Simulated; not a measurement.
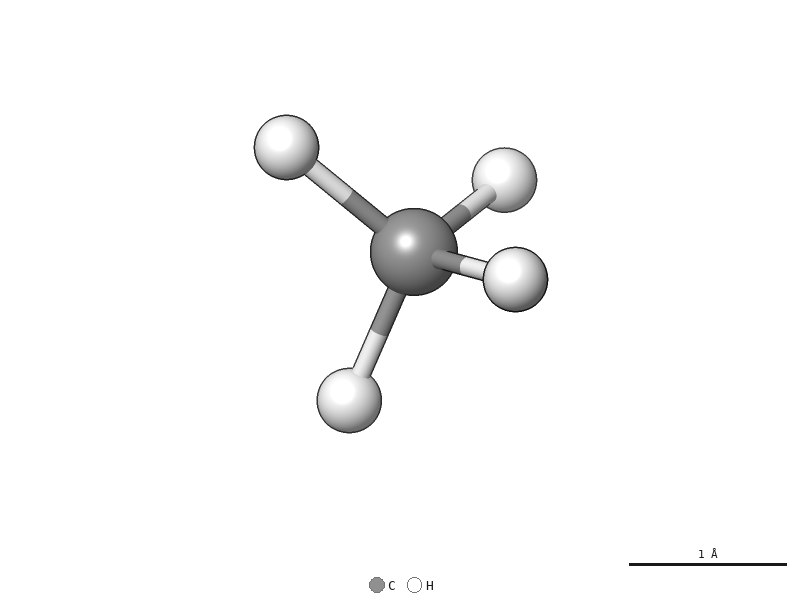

Starting geometry of the run.

The calculation was set up as follows.

```yaml
crystal:
  periodic: [false, false, false]
  atoms:
    - {symbol: C, position_ang: [0.000001, -0.000000, -0.000000]}
    - {symbol: H, position_ang: [0.158963, -0.243223, 1.050178]}
    - {symbol: H, position_ang: [-1.006685, 0.395232, -0.132944]}
    - {symbol: H, position_ang: [0.119679, -0.899457, -0.603287]}
    - {symbol: H, position_ang: [0.728053, 0.747448, -0.313948]}
basis:
  gaussian: {orbitals: "6-31G*"}
hamiltonian: {xc: {name: PBE}, dispersion: d3bjatm}
md: {timestep: 0.5 fs, n_steps: 20, ensemble: nve, temperature: 1500, initial_velocities: maxwell_boltzmann, seed: 154}
```

Command:

```sh
dft run in.yaml --threads 2 --pin off --events-out ev --progress --plain --max-ram 32768MiB --backend cpu
```

Result (its end):

```
mean field -1100.08466068 eV, -40.4273656158 hartree, gradient 1.0e-5 eV, S^2 0.000000; 0 other end points of the search recorded, 0 dependent functions left out
the calculation of the forces begins
reference -1100.08467370 eV, -40.4273660943 hartree; 5, 5 occupied and 18, 18 virtual orbitals, 297 factors
md step    17: t =     8.50 fs  T =   333.6 K  F+E_penalty+E_count = -1100.11693456 eV  E_kin = 0.129347 eV  conserved = -1099.98758804 eV  (18 SCF iters)
these checks for a lower state are left out or cut short: starts, cluster_reference, orbital_swaps, neighbouring_geometries, increment
297 factors; integrals over basis functions are off by at most 4.5e-4 eV
mean field -1100.10680996 eV, -40.4281795868 hartree, gradient 9.2e-6 eV, S^2 0.000000; 0 other end points of the search recorded, 0 dependent functions left out
the calculation of the forces begins
reference -1100.10682292 eV, -40.4281800632 hartree; 5, 5 occupied and 18, 18 virtual orbitals, 297 factors
md step    18: t =     9.00 fs  T =   390.9 K  F+E_penalty+E_count = -1100.13909042 eV  E_kin = 0.151601 eV  conserved = -1099.98748947 eV  (18 SCF iters)
these checks for a lower state are left out or cut short: starts, cluster_reference, orbital_swaps, neighbouring_geometries, increment
297 factors; integrals over basis functions are off by at most 4.3e-4 eV
mean field -1100.20678242 eV, -40.4318535069 hartree, gradient 9.0e-6 eV, S^2 0.000000; 0 other end points of the search recorded, 0 dependent functions left out
the calculation of the forces begins
reference -1100.20679534 eV, -40.4318539819 hartree; 5, 5 occupied and 18, 18 virtual orbitals, 297 factors
md step    19: t =     9.50 fs  T =   641.6 K  F+E_penalty+E_count = -1100.23906267 eV  E_kin = 0.248818 eV  conserved = -1099.99024451 eV  (19 SCF iters)
these checks for a lower state are left out or cut short: starts, cluster_reference, orbital_swaps, neighbouring_geometries, increment
297 factors; integrals over basis functions are off by at most 4.2e-4 eV
mean field -1100.34273523 eV, -40.4368496806 hartree, gradient 1.1e-5 eV, S^2 0.000000; 0 other end points of the search recorded, 0 dependent functions left out
the calculation of the forces begins
reference -1100.34274813 eV, -40.4368501546 hartree; 5, 5 occupied and 18, 18 virtual orbitals, 297 factors
297 factors; integrals over basis functions are off by at most 4.2e-4 eV
mean field -1100.34273523 eV, -40.4368496806 hartree, gradient 1.1e-5 eV, S^2 0.000000; 1 other end points of the search recorded, 0 dependent functions left out
the calculation of the forces begins
reference -1100.34274813 eV, -40.4368501546 hartree; 5, 5 occupied and 18, 18 virtual orbitals, 297 factors
md step    20: t =    10.00 fs  T =   982.6 K  F+E_penalty+E_count = -1100.37500943 eV  E_kin = 0.381026 eV  conserved = -1099.99398358 eV  (19 SCF iters)
Total energy: -1100.37502233 eV, -40.4380362095 hartree
Atom 0 at    -0.005327     0.007091    -0.000753 Å, force     1.984633     0.770842     1.717723 eV/Å
Atom 1 at     0.162714    -0.268679     1.051299 Å, force    -0.027974     0.139910     0.051515 eV/Å
Atom 2 at    -0.979985     0.331253    -0.143067 Å, force    -2.158865     1.253461    -0.244026 eV/Å
Atom 3 at     0.102383    -0.844445    -0.566823 Å, force     0.385967    -2.583843    -1.581506 eV/Å
Atom 4 at     0.778387     0.697380    -0.332442 Å, force    -0.183761     0.419629     0.056294 eV/Å
Dipole moment:    -0.001828    -0.018189    -0.010432 e Å
```

The run converged.

Run time: the calculation behind this (5 atoms in its input) took 6 s of wall time on 2 threads (processor not recorded). The program was a development build.
